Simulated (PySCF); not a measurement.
**PBE/cc-pVDZ run of C2H5NO (N-methylformamide)**

Aim: the vertical ionisation energy of C2H5NO (N-methylformamide) at PBE/cc-pVDZ, from 2 runs. The job is set up through a Python script.

Program for the calculation: PySCF 2.14.0.

3 further runs of the same task are left out: 3 set aside as unsound or not needed.

### Step 1. The system as given

The species is C2H5NO (9 atoms), meant as a singlet with charge 0. As SMILES, `CNC=O`. The shape is that of a PBE0-D4/def2-TZVP optimisation. This is one conformer, not always the lowest.

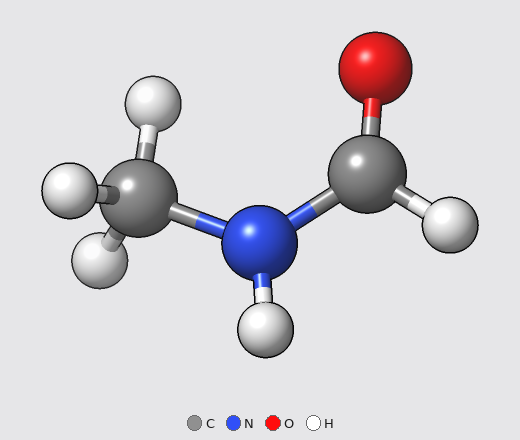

The structure, seen from a chosen angle (carbon grey, nitrogen blue, oxygen red, hydrogen white).

### Step 2. The energy at PBE/cc-pVDZ

Contents of calc.py:

```python
from pyscf import gto, dft

mol = gto.Mole()
mol.atom = '''
C     -0.604712     1.126088    -1.667494
N     -0.640050    -0.764394     0.291585
C      1.242117    -1.033491     1.994039
O      3.138646     0.237728     2.085691
H     -0.683703     0.263428    -3.542103
H     -2.183579     2.443038    -1.469829
H      1.158591     2.171106    -1.488915
H     -2.122540    -1.944339     0.422921
H      0.862660    -2.586468     3.341603
'''
mol.max_memory = 1860
mol.spin = 0
mol.basis = 'cc-pvdz'
mol.charge = 0
mol.verbose = 3
mol.unit = 'bohr'
mol.build()

ks = dft.RKS(mol, xc='pbe')
ks.conv_tol = 1e-10
ks.grids.level = 5
ks.kernel()
if not ks.converged:
    ks = ks.newton().run(ks.mo_coeff, ks.mo_occ)

e_tot = ks.e_tot
print(f'total energy: {e_tot:.8f} hartree')
```

Started as:

```console
$ OMP_NUM_THREADS=1 python calc.py
```

Standard output:

```text
converged SCF energy = -208.962394794049
total energy: -208.96239479 hartree
```

It took 19 s on 1 thread of Arm Neoverse V1, shared host; peak memory 0.4 GiB.

### Step 3. The doublet cation

Contents of job.py:

```python
from pyscf import gto, dft

mol = gto.M(
    atom='''
C       -0.320000       0.595900      -0.882400
N       -0.338700      -0.404500       0.154300
C        0.657300      -0.546900       1.055200
O        1.660900       0.125800       1.103700
H       -0.361800       0.139400      -1.874400
H       -1.155500       1.292800      -0.777800
H        0.613100       1.148900      -0.787900
H       -1.123200      -1.028900       0.223800
H        0.456500      -1.368700       1.768300
''',
    charge=1,
    spin=1,
    max_memory=1860,
    basis='cc-pvdz',
    verbose=3,
)

calc0 = dft.UKS(mol, xc='pbe')
calc0.grids.level = 5
calc0.conv_tol = 1e-10
calc0.kernel()
if not calc0.converged:
    calc0 = calc0.newton().run(calc0.mo_coeff, calc0.mo_occ)

e_final = calc0.e_tot
print('Final energy', e_final)
```

Started as:

```console
$ OMP_NUM_THREADS=1 python job.py
```

Standard output:

```text
WARN: HOMO -0.48886585122207 >= LUMO -0.488279135700463

SCF not converged.
SCF energy = -208.616410331974 after 50 cycles  <S^2> = 0.75754301  2S+1 = 2.0075288
converged SCF energy = -208.616410333924  <S^2> = 0.75754322  2S+1 = 2.007529
Final energy -208.61641033392442
```

Run time: 71 s. Hardware: 1 thread of Arm Neoverse V1, shared host; peak memory 0.68 GiB.

### Step 4. Outcome

Level: PBE/cc-pVDZ.

```
                                          quantity          value
                      singlet C2H5NO: total energy  -208.96239 Eh
                     singlet C2H5NO: dipole moment         3.62 D
                       singlet C2H5NO: HOMO energy       -5.42 eV
                       singlet C2H5NO: LUMO energy        0.07 eV
                     singlet C2H5NO: HOMO–LUMO gap        5.49 eV
                      doublet cation: total energy  -208.61641 Eh
doublet cation: HOMO energy (highest over α and β)      -13.32 eV
 doublet cation: LUMO energy (lowest over α and β)      -13.13 eV
                              doublet cation: ⟨S²⟩          0.758
vertical ionisation energy (to the doublet cation)       9.415 eV
```

**Reading.** The vertical ionisation energy comes to 9.41 eV (217 kcal/mol). −ε(HOMO) before ionisation, 5.42 eV, is 3.99 eV below this ionisation energy.
